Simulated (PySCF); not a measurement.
**Frequency calculation of C3H7N**

System: C3H7N, SMILES C=CCN.
Method: PBE0/pcSseg-1 displacements along normal modes, gas phase (PySCF 2.14.0).

The input sets isotopic masses.

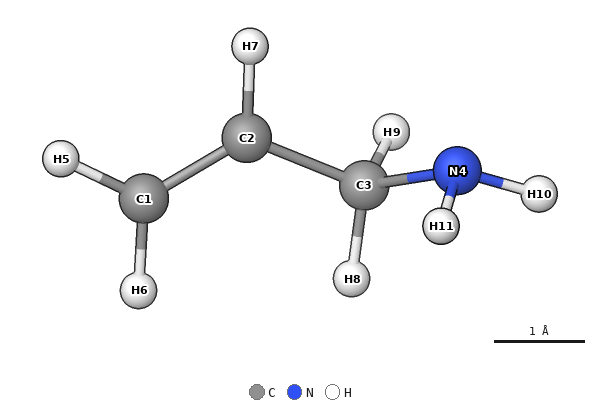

The structure (ball-and-stick view, seen at a tilt; atoms are numbered from 1 in the order of the input).

**Input file**
```
{"job": {"xc": "PBE0", "basis": "pcSseg-1", "grid": 2, "temperatures": [250, 1000], "kind": "vib", "mass_numbers": [12, 12, 12, 14, 1, 2, 1, 1, 1, 1, 1]}, "charge": 0, "multiplicity": 1}
C     -1.642125     0.670918     0.270627
C     -0.566562     0.537191    -0.496661
C      0.375305    -0.623681    -0.457017
N      1.745774    -0.158420    -0.299546
H     -2.296795     1.536142     0.189606
H     -1.913652    -0.085531     1.007643
H     -0.307333     1.316426    -1.216345
H      0.036542    -1.340318     0.312991
H      0.317418    -1.150536    -1.420460
H      2.398601    -0.932629    -0.378695
H      1.874524     0.241120     0.626555
```

The first line tells a small driver script what to run in PySCF; the rest is the geometry in Å.

Launched with:
```bash
OMP_NUM_THREADS=1 python <driver script> task.json out
```

**The program's output**
```
mode    cm-1    km/mol   phi_rrr   E(+)/cm-1  E(-)/cm-1
  1    112.02     0.46       0.8      22.66      22.57
  2    285.08    49.55     -23.4      80.37      82.31
  3    320.58     6.40      -8.1      58.41      58.98
  4    433.69     9.86      42.3      80.02      77.00
  5    622.51     6.22       8.7     112.83     112.24
  6    825.29    67.11    -130.7     145.02     154.59
  7    836.15    63.23     -13.1     151.22     152.22
  8    857.44    82.32     134.6     160.22     150.43
  9    916.50     4.82     -58.1     163.31     167.50
 10   1021.14     2.49      -2.2     185.20     185.46
 11   1091.51    16.74    -234.0     188.37     205.17
 12   1135.65     7.21      -3.0     204.39     204.62
 13   1177.95     5.42     -30.1     211.28     213.46
 14   1235.91     0.87      16.5     223.51     222.36
 15   1315.12     6.94      32.2     238.21     235.84
 16   1356.23     0.69       2.9     244.48     244.38
 17   1422.33    20.37      24.6     257.05     255.35
 18   1491.15     1.99     -96.4     265.06     272.03
 19   1647.07    30.40    -136.3     291.76     301.62
 20   1707.09     4.72     332.7     319.66     295.78
 21   2342.95     3.50    1181.5     467.04     382.12
 22   2969.82    68.51    1841.4     605.93     473.82
 23   3051.69    23.41    1805.6     619.41     489.85
 24   3160.20     7.51    1780.2     637.77     510.05
 25   3209.33     6.82    1822.8     648.11     517.30
 26   3509.97     0.67    1637.8     694.17     576.50
 27   3599.79     3.17    -353.3     639.04     664.39
```

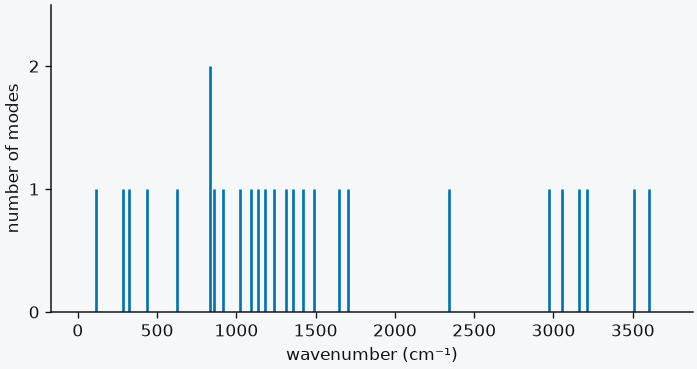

Harmonic vibrational wavenumbers from the force constants; neighbouring modes closer than 16 cm⁻¹ are counted in one stick. 27 modes from 112 to 3600 cm⁻¹, none imaginary.

**Summary**

| quantity | value |
| --- | --- |
| outcome | converged |
| wavenumbers, lowest and highest | 112 and 3600 cm⁻¹ |
| hardware | 1 CPU thread, shared host |
| wall time | 6 min |
| peak memory | 0.57 GiB |

Hardware used: one thread of Intel Xeon Platinum 8581C. The machine was shared with other jobs.
